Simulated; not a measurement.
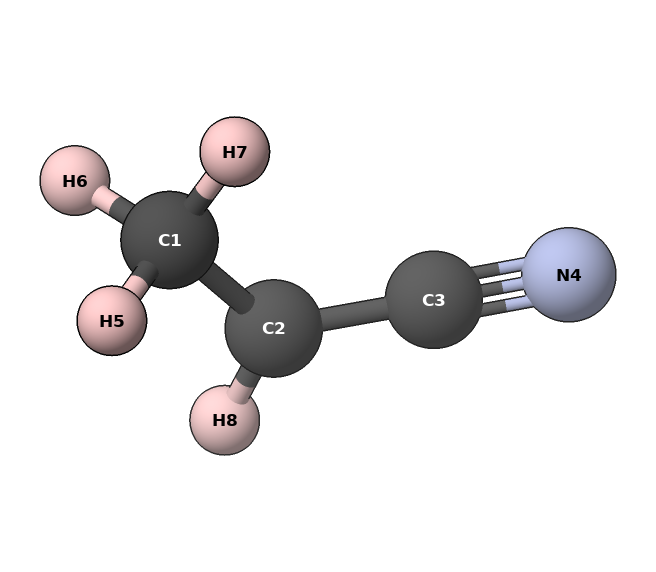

The atoms are numbered. The species is neutral and a spin doublet. The geometry was computed by an optimisation with PBE0-D4/def2-TZVP.

Which atoms are bonded, and how long are the bonds?

```tsv
bond	length (Å)	order
C1–C2	1.483	single
C1–H5	1.096	single
C1–H6	1.096	single
C1–H7	1.089	single
C2–C3	1.381	single
C2–H8	1.084	single
C3–N4	1.165	triple
```

The PBE0-D4/def2-TZVP relaxation behind this (8 atoms in its input) took 22 s (wall time) on 2 threads of AMD EPYC 7R13. The host was shared, and the program was a development build.
